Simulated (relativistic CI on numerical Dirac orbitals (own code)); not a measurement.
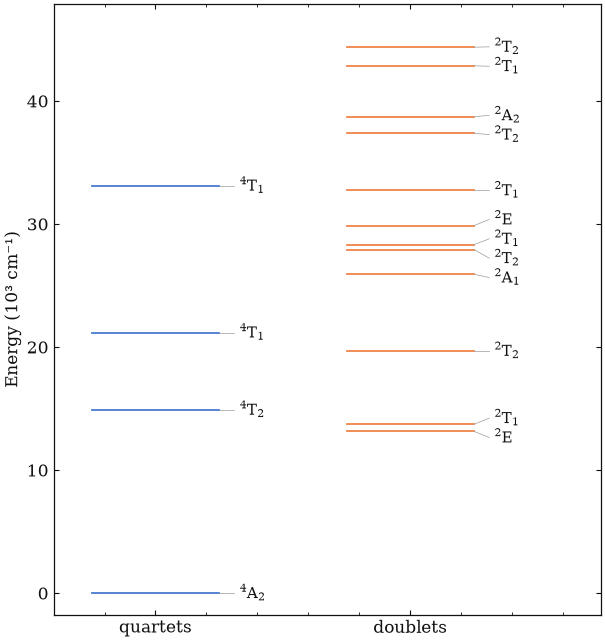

Terms of a d⁷ ion in a cubic field. Parametric ligand-field model of a d shell (Racah B and C, crystal field, no spin-orbit coupling), computed by exact diagonalisation.

Estimate 10Dq, B and C, and say whether the site is octahedral or tetrahedral.

Tetrahedral, |10Dq| = 14,900 cm⁻¹, B = 640 cm⁻¹, C = 2,820 cm⁻¹. The ground term is ⁴A₂, high spin, with 4.0 electrons in the e pair. Lowest spin-allowed bands: ⁴T₂ at 14,900 cm⁻¹, ⁴T₁ at 21,200 cm⁻¹ and ⁴T₁ at 33,100 cm⁻¹. Lowest spin-forbidden terms: ²E at 13,100 cm⁻¹ and ²T₁ at 13,700 cm⁻¹.
